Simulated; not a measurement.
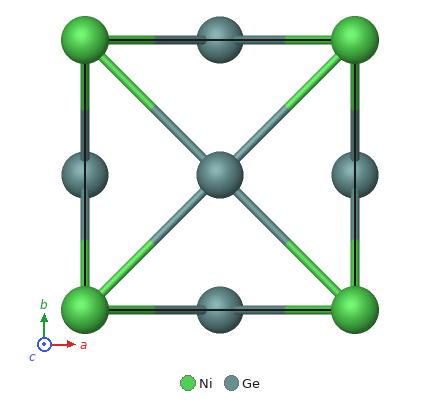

The structure, seen along [001]; the drawing may span several cells.

Given this structure, coordinates from a relaxation with the program, DFT PBE, scalar-relativistic, plane waves, PAW; the starting structure was generated, so it need not be a known form of this composition, written in its standard cell:

```
Ni Ge
1.0
     4.03526    0.00000    0.00000
     0.00000    4.03526    0.00000
     0.00000    0.00000    4.03526
Ni Ge
1 3
Direct
  0.00000 0.00000 0.00000
  0.00000 0.50000 0.50000
  0.50000 0.00000 0.50000
  0.50000 0.50000 0.00000
```

### What does the kinematic electron diffraction pattern along [001] look like at 300 kV (B = 0.5 Å²)?

The spots form a square net with both shortest vectors at d = 4.04 Å, 90.0° apart. They are 1 0 0 (weak) and 0 1 0 (weak). The pattern has symmetry 4mm. Reflections such as 1 -1 0, 1 1 0, 1 -2 0 are allowed by the space group alone, but for these atoms absent or too weak to see.

Strongest reflections with d > 1.24 Å, one of each family (|F|² from tabulated Gaussian fits of the electron scattering factors, times a small damping for the curvature of the Ewald sphere):

```csv
hkl,d (Å),I (strongest = 100)
2 0 0,2.018,100
2 2 0,1.427,47
1 0 0,4.035,0
```

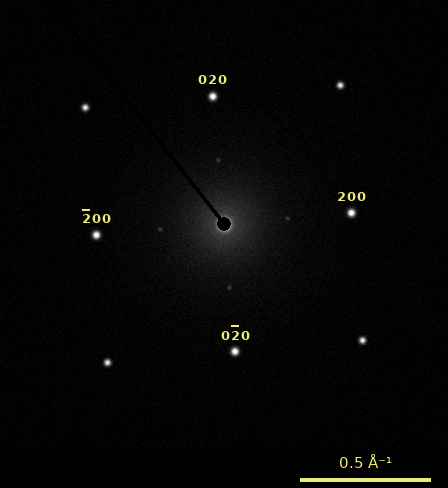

Calculated pattern, seen from the source side with [001] pointing towards the source.

Time and hardware: the PBE cell relaxation behind this (4 atoms in its input) took 3.8 min of wall time on one thread (processor not recorded). The command was `dft run input.yaml --threads 1 --pin off --max-ram 2560MiB --backend cpu --events-out ev --progress --plain --runs-dir out`. The program was a development build.
